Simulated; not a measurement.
Geometry relaxation of Yb (part 1 of 2)

Yb (Fm-3m, 1 atom in the cell), computed with DFT r2SCAN, scalar-relativistic, plane waves, PAW, no spin polarisation.

Figures and captions count atoms from 1; the log counts them from 0 in places.

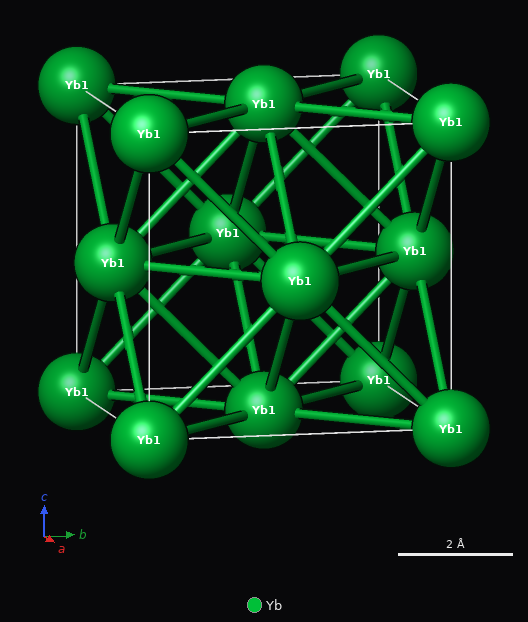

*The input geometry (ball-and-stick view of the cell 4 times as large as that of the calculation, set on its symmetry axes, seen slightly off an axis; atoms are numbered from 1 in the order of the input).*

Near neighbours in the crystal (not all of them lie inside the picture): Yb has 12 Yb at 3.88 Å.

Input file
```yaml
crystal:
  lattice:
    - [0.0, 2.745000282, 2.745000282]
    - [2.745000282, 0.0, 2.745000282]
    - [2.745000282, 2.745000282, 0.0]
  atoms:
    - { symbol: Yb, position: [0.0, 0.0, 0.0] }
basis:
  ecutwfc: 500
kpoints:
  mp_grid: { grid: [14, 14, 14] }
hamiltonian:
  xc: r2scan
scf:
  occupations: { method: gaussian, width: 0.1 }
output:
  forces: true
  stress: true
  eigenvalues: true
relax:
  adjacent_minimum: "off"
  f_tol: 0.005
  max_steps: 80
  cell: { stress_tol: 0.05 }
```

Run on 4 threads of Intel Xeon @ 2.50GHz (Skylake/Cascade Lake), 16 GiB of memory available, shared host.

Launched with:
```bash
dft run input.yaml --threads 4 --pin off --max-ram 10240MiB --backend cpu --events-out ev --progress --plain --runs-dir out
```

Log
```
Engine: dft, x86_64-unknown-linux-gnu
Pseudopotentials: kind: paw
Pseudopotential: Yb, paw, valence charge 24, recommended cutoff 500 eV (meta_gga), Yb.paw
Functional definition: r2SCAN
  parameter k0 = 0.174
  parameter k1 = 0.065
  parameter a1 = 4.9479
  exchange = r2scan_x(k0 = k0, k1 = k1, a1 = a1)
  correlation = r2scan_c
Crystal: 1 atoms, lattice volume = 41.367 Å³
Basis set: ecut = 500 eV, 1067 PW (Γ), exchange–correlation on 120×120×120 points (64 copies of the dense FFT grid, shifted against one another)
Bands: 16, of which v1, the nominal top of the filled ones, is band 12 counted from 1 (11 counted from 0)
Symmetry: 48 space group operations
Space group: Fm-3m (ITA 225), of the structure as read, at distance tolerance 3.5e-5 Å
k-points: 104 of 2744
Non-local potential: Yb, projectors of the file, l = 0: 3, l = 1: 2, l = 2: 2, l = 3: 3
PAW form: soft (Blöchl's): semilocal exchange-correlation on the pseudo side does not see the compensation charge
PAW frozen core: Yb, regenerated for the run's functional (the file was generated under x = pbe(κ = 0.804, μ = 0.2195149727645171), c = pbe(β = 0.06672455060314922))
PAW one-centre angular grid: Yb, 2702 points (default); XC on 160 Gauss nodes
Initial density: superposition of atomic densities (neutral atoms: chi_scale 0, normalization atom), corrected by the library's trained network
Initial wavefunctions: pseudopotential atomic-orbital guess
Functional: x = r2scan, c = r2scan; τ floored in thin density (d = 2e-4 eV/Å³)
SCF iter   1: F=—  HF=-13805.858030 eV  |F-HF|=—  |Δ(HF+E_count)|=         —  Δρ=3.15e-2  dr2=3.57e-1  dr2_τ=2.20e-3  ethr=1.77e-3  ⟨swp⟩=5.3  Hψ=8134  notcnv=0
preconditioner: auto → Kerker (q_TF=auto, 2.492 Å⁻¹)  [metal: Δε(μ)=0.018 eV  Ē_g=10.560 eV  σ=0.100 eV  W_gap=0.10  n_scr=14 (ndim 8)  ℏωp=27.1 eV  f_vac=0.000  D(μ)=1.19/eV (n_scr^D=8)]
SCF iter   2: F=—  HF=-13806.895125 eV  |F-HF|=—  |Δ(HF+E_count)|=    1.04e0  Δρ=2.68e-1  dr2=2.47e1  dr2_τ=2.20e-2  ethr=1.49e-3  ⟨swp⟩=4.8  Hψ=4786  notcnv=0  defer=81  recentre
SCF iter   3: F=—  HF=-13805.815876 eV  |F-HF|=—  |Δ(HF+E_count)|=    1.08e0  Δρ=2.50e-2  dr2=2.29e-1  dr2_τ=1.21e-3  ethr=1.49e-3  ⟨swp⟩=3.5  Hψ=4960  notcnv=0
SCF iter   4: F=—  HF=-13805.790052 eV  |F-HF|=—  |Δ(HF+E_count)|=   2.58e-2  Δρ=1.63e-2  dr2=9.95e-2  dr2_τ=1.61e-4  ethr=9.55e-4  ⟨swp⟩=2.0  Hψ=2870  notcnv=0
SCF iter   5: F=—  HF=-13805.783755 eV  |F-HF|=—  |Δ(HF+E_count)|=   6.30e-3  Δρ=9.11e-3  dr2=3.19e-2  dr2_τ=8.23e-5  ethr=4.14e-4  ⟨swp⟩=1.8  Hψ=1785  notcnv=0
SCF iter   6: F=—  HF=-13805.786997 eV  |F-HF|=—  |Δ(HF+E_count)|=   3.24e-3  Δρ=1.13e-2  dr2=4.50e-2  dr2_τ=4.46e-5  ethr=1.33e-4  ⟨swp⟩=2.1  Hψ=2811  notcnv=0
SCF iter   7: F=—  HF=-13805.784819 eV  |F-HF|=—  |Δ(HF+E_count)|=   2.18e-3  Δρ=7.70e-3  dr2=2.07e-2  dr2_τ=6.21e-5  ethr=1.33e-4  ⟨swp⟩=1.0  Hψ=2385  notcnv=0
SCF iter   8: F=—  HF=-13805.783693 eV  |F-HF|=—  |Δ(HF+E_count)|=   1.13e-3  Δρ=4.55e-3  dr2=7.17e-3  dr2_τ=4.83e-6  ethr=8.63e-5  ⟨swp⟩=1.0  Hψ=1664  notcnv=0
SCF iter   9: F=—  HF=-13805.783235 eV  |F-HF|=—  |Δ(HF+E_count)|=   4.58e-4  Δρ=2.29e-3  dr2=1.86e-3  dr2_τ=7.04e-7  ethr=2.99e-5  ⟨swp⟩=1.0  Hψ=1664  notcnv=0
SCF iter  10: F=—  HF=-13805.783091 eV  |F-HF|=—  |Δ(HF+E_count)|=   1.45e-4  Δρ=6.07e-4  dr2=1.34e-4  dr2_τ=1.73e-7  ethr=7.73e-6  ⟨swp⟩=1.0  Hψ=1664  notcnv=0
SCF iter  11: F=—  HF=-13805.783086 eV  |F-HF|=—  |Δ(HF+E_count)|=   4.30e-6  Δρ=1.02e-4  dr2=5.30e-6  dr2_τ=1.46e-7  ethr=5.59e-7  ⟨swp⟩=1.4  Hψ=2006  notcnv=0
SCF iter  12: F=—  HF=-13805.783087 eV  |F-HF|=—  |Δ(HF+E_count)|=   1.02e-6  Δρ=2.00e-5  dr2=1.02e-7  dr2_τ=8.83e-9  ethr=2.21e-8  ⟨swp⟩=2.1  Hψ=2780  notcnv=0
SCF iter  13: F=-13805.783087 eV  HF=-13805.783087 eV  |F-HF|=1.41e-7  |Δ(HF+E_count)|=   1.31e-7  Δρ=1.73e-5  dr2=9.87e-8  dr2_τ=1.03e-10  ethr=4.17e-10  ⟨swp⟩=5.9  Hψ=8308  notcnv=0
SCF 1 converged in 13 iterations: F = -13805.783087 eV  dr2 = 9.87e-8
  greatest PAW one-centre occupation: 0.997 electrons in one spin orbital (limit 2), on the Yb atom at site 0 (counted from 0), in its partial waves of l = 0
relax step   1: F+E_penalty+E_count = -13805.78308734 eV  Δ(F+E_penalty+E_count) = +0.000e0 eV  max|allowed force component| = 0.000e0 eV/Å  Δτ_max = 0.0000 Å  P = -2.482 GPa  Ω = 41.367 Å³  (13 SCF iters, dr2 threshold 1.00e-7 eV, accepted)
Crystal: 1 atoms, lattice volume = 38.827 Å³
Basis set: ecut = 500 eV, 965 PW (Γ), exchange–correlation on 120×120×120 points (64 copies of the dense FFT grid, shifted against one another)
Initial density: handed on by an earlier stage of this run
Initial wavefunctions: those handed on with the density
iter 1 solved again at ethr=1.05e-4 eV; its pass at ethr=3.10e-3 eV (dr2=2.52e-2 eV) is discarded
SCF iter   1: F=—  HF=-13805.728705 eV  |F-HF|=—  |Δ(HF+E_count)|=         —  Δρ=9.34e-3  dr2=2.55e-2  dr2_τ=3.30e-2  ethr=1.05e-4  ⟨swp⟩=1.0  Hψ=10313  notcnv=0
preconditioner: auto → Kerker (q_TF=auto, 2.518 Å⁻¹)  [metal: Δε(μ)=0.008 eV  Ē_g=10.186 eV  σ=0.100 eV  W_gap=0.04  n_scr=14 (ndim 8)  ℏωp=28.0 eV  f_vac=0.000  D(μ)=1.32/eV (n_scr^D=14)]
SCF iter   2: F=—  HF=-13805.846193 eV  |F-HF|=—  |Δ(HF+E_count)|=   1.17e-1  Δρ=2.12e-2  dr2=1.45e-1  dr2_τ=5.28e-4  ethr=1.05e-4  ⟨swp⟩=2.0  Hψ=3328  notcnv=0  recentre
SCF iter   3: F=—  HF=-13805.816878 eV  |F-HF|=—  |Δ(HF+E_count)|=   2.93e-2  Δρ=1.87e-3  dr2=7.82e-4  dr2_τ=5.63e-5  ethr=1.05e-4  ⟨swp⟩=2.0  Hψ=3642  notcnv=0
SCF iter   4: F=—  HF=-13805.816882 eV  |F-HF|=—  |Δ(HF+E_count)|=   4.57e-6  Δρ=6.21e-4  dr2=1.18e-4  dr2_τ=3.01e-5  ethr=3.26e-6  ⟨swp⟩=1.6  Hψ=1885  notcnv=0
SCF iter   5: F=—  HF=-13805.816895 eV  |F-HF|=—  |Δ(HF+E_count)|=   1.22e-5  Δρ=3.45e-4  dr2=5.00e-5  dr2_τ=1.44e-5  ethr=4.93e-7  ⟨swp⟩=2.9  Hψ=2917  notcnv=0
SCF iter   6: F=—  HF=-13805.816900 eV  |F-HF|=—  |Δ(HF+E_count)|=   5.17e-6  Δρ=5.31e-4  dr2=8.59e-5  dr2_τ=6.77e-7  ethr=2.08e-7  ⟨swp⟩=2.0  Hψ=2473  notcnv=0
SCF iter   7: F=—  HF=-13805.816893 eV  |F-HF|=—  |Δ(HF+E_count)|=   6.94e-6  Δρ=2.11e-4  dr2=1.52e-5  dr2_τ=4.54e-7  ethr=2.08e-7  ⟨swp⟩=1.0  Hψ=1664  notcnv=0
SCF iter   8: F=—  HF=-13805.816893 eV  |F-HF|=—  |Δ(HF+E_count)|=   1.99e-7  Δρ=8.25e-5  dr2=2.38e-6  dr2_τ=1.98e-7  ethr=6.34e-8  ⟨swp⟩=1.0  Hψ=1664  notcnv=0
SCF iter   9: F=—  HF=-13805.816893 eV  |F-HF|=—  |Δ(HF+E_count)|=   1.81e-7  Δρ=3.32e-5  dr2=3.25e-7  dr2_τ=1.27e-7  ethr=9.90e-9  ⟨swp⟩=1.0  Hψ=1664  notcnv=0
SCF iter  10: F=-13805.816893 eV  HF=-13805.816893 eV  |F-HF|=6.94e-8  |Δ(HF+E_count)|=   7.56e-8  Δρ=1.48e-5  dr2=7.01e-8  dr2_τ=3.76e-8  ethr=4.17e-10  ⟨swp⟩=4.1  Hψ=5850  notcnv=0
SCF 2 converged in 10 iterations: F = -13805.816893 eV  dr2 = 7.01e-8
relax step   2: F+E_penalty+E_count = -13805.81689277 eV  Δ(F+E_penalty+E_count) = -3.381e-2 eV  max|allowed force component| = 0.000e0 eV/Å  Δτ_max = 0.0000 Å  P = -1.707 GPa  Ω = 38.827 Å³  energy of the carried Pulay correction = +2.600e-4 eV  (10 SCF iters, dr2 threshold 1.00e-7 eV, accepted)
Crystal: 1 atoms, lattice volume = 34.207 Å³
Basis set: ecut = 500 eV, 893 PW (Γ), exchange–correlation on 120×120×120 points (64 copies of the dense FFT grid, shifted against one another)
iter 1 solved again at ethr=7.34e-4 eV; its pass at ethr=3.10e-3 eV (dr2=1.76e-1 eV) is discarded
SCF iter   1: F=—  HF=-13805.482096 eV  |F-HF|=—  |Δ(HF+E_count)|=         —  Δρ=2.58e-2  dr2=1.74e-1  dr2_τ=1.35e-1  ethr=7.34e-4  ⟨swp⟩=1.0  Hψ=10879  notcnv=0
preconditioner: auto → Kerker (q_TF=auto, 2.572 Å⁻¹)  [metal: Δε(μ)=0.066 eV  Ē_g=10.336 eV  σ=0.100 eV  W_gap=0.35  n_scr=14 (ndim 8)  ℏωp=29.8 eV  f_vac=0.000  D(μ)=1.51/eV (n_scr^D=14)]
SCF iter   2: F=—  HF=-13806.016637 eV  |F-HF|=—  |Δ(HF+E_count)|=   5.35e-1  Δρ=4.70e-2  dr2=5.95e-1  dr2_τ=3.57e-3  ethr=7.24e-4  ⟨swp⟩=3.0  Hψ=3670  notcnv=0  recentre
preconditioner: auto → none  [insulator: Δε(μ)=0.129 eV  Ē_g=10.956 eV  σ=0.100 eV  W_gap=0.64  n_scr=14 (ndim 8)  ℏωp=29.8 eV  f_vac=0.000  D(μ)=0.39/eV (n_scr^D=0)  ε∞_Penn≈8.4]
SCF iter   3: F=—  HF=-13805.836841 eV  |F-HF|=—  |Δ(HF+E_count)|=   1.80e-1  Δρ=3.11e-3  dr2=3.72e-3  dr2_τ=1.82e-4  ethr=7.24e-4  ⟨swp⟩=2.9  Hψ=3961  notcnv=0
SCF iter   4: F=—  HF=-13805.836929 eV  |F-HF|=—  |Δ(HF+E_count)|=   8.73e-5  Δρ=2.38e-3  dr2=1.04e-3  dr2_τ=4.06e-5  ethr=1.55e-5  ⟨swp⟩=2.0  Hψ=3543  notcnv=0
SCF iter   5: F=—  HF=-13805.836855 eV  |F-HF|=—  |Δ(HF+E_count)|=   7.34e-5  Δρ=1.46e-3  dr2=5.25e-4  dr2_τ=5.13e-5  ethr=4.34e-6  ⟨swp⟩=2.3  Hψ=2929  notcnv=0
SCF iter   6: F=—  HF=-13805.836891 eV  |F-HF|=—  |Δ(HF+E_count)|=   3.53e-5  Δρ=1.11e-3  dr2=2.90e-4  dr2_τ=6.25e-6  ethr=2.19e-6  ⟨swp⟩=1.0  Hψ=1664  notcnv=0
SCF iter   7: F=—  HF=-13805.836888 eV  |F-HF|=—  |Δ(HF+E_count)|=   2.90e-6  Δρ=7.22e-4  dr2=1.33e-4  dr2_τ=1.26e-6  ethr=1.21e-6  ⟨swp⟩=1.0  Hψ=1664  notcnv=0
SCF iter   8: F=—  HF=-13805.836878 eV  |F-HF|=—  |Δ(HF+E_count)|=   9.38e-6  Δρ=2.59e-4  dr2=1.80e-5  dr2_τ=2.27e-7  ethr=5.53e-7  ⟨swp⟩=1.0  Hψ=1664  notcnv=0
SCF iter   9: F=—  HF=-13805.836879 eV  |F-HF|=—  |Δ(HF+E_count)|=   4.72e-7  Δρ=1.11e-4  dr2=3.27e-6  dr2_τ=7.10e-8  ethr=7.50e-8  ⟨swp⟩=1.0  Hψ=1664  notcnv=0
SCF iter  10: F=-13805.836878 eV  HF=-13805.836878 eV  |F-HF|=1.19e-8  |Δ(HF+E_count)|=   2.41e-7  Δρ=3.10e-6  dr2=2.59e-9  dr2_τ=2.25e-9  ethr=4.17e-10  ⟨swp⟩=4.0  Hψ=7332  notcnv=0
SCF 3 converged in 10 iterations: F = -13805.836878 eV  dr2 = 2.59e-9
relax step   3: F+E_penalty+E_count = -13805.83687847 eV  Δ(F+E_penalty+E_count) = -1.999e-2 eV  max|allowed force component| = 0.000e0 eV/Å  Δτ_max = 0.0000 Å  P = +0.589 GPa  Ω = 34.207 Å³  energy of the carried Pulay correction = +7.776e-4 eV  (10 SCF iters, dr2 threshold 1.00e-7 eV, accepted)
Crystal: 1 atoms, lattice volume = 35.283 Å³
iter 1 solved again at ethr=6.57e-5 eV; its pass at ethr=3.10e-3 eV (dr2=1.58e-2 eV) is discarded
```

Cost: the r2SCAN cell relaxation behind this took 15 s on 4 threads of Intel Xeon Platinum 8259CL (Skylake/Cascade Lake). The machine was shared with other jobs. The program was a development build.
